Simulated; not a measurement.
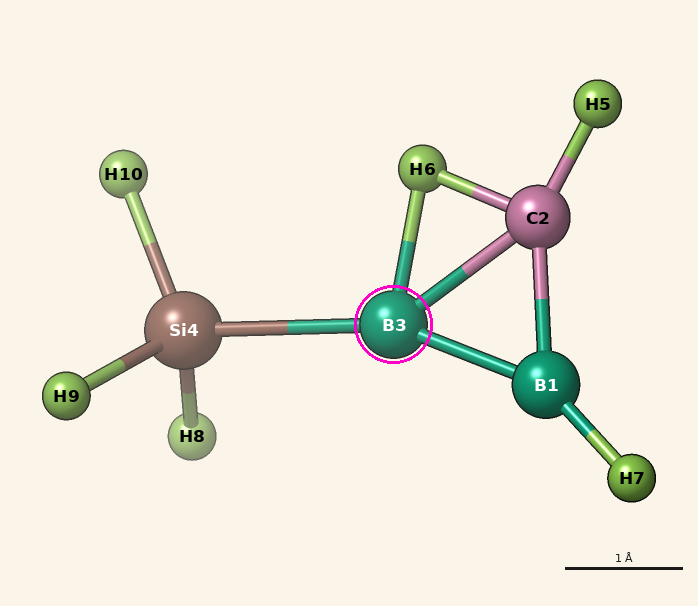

Orthographic view. Atoms fade into the background with distance from the viewer. Computed geometry: PBE-D4/def2-SVP optimisation. No frequency run is at hand to confirm it as a minimum.

### Which atoms are bonded to the circled atom?

The circled atom is B3; it is bonded to B1, C2, Si4, H6.

### Which atom is farthest from the viewer?

H8, 1.9 Å behind the mean position.

### Which atom is nearest the viewer?

H7, 1.4 Å in front of the mean position.

### Of Si4 and H9, which is nearer the viewer?

H9; the bond to Si4 points away from the viewer, so it looks shorter than its 1.51 Å.

Timing: the calculation behind this (10 atoms in its input) took 5.5 s of wall time on 2 threads of AMD EPYC 9R45. The host was shared, so the time is rough. The program was a development build.
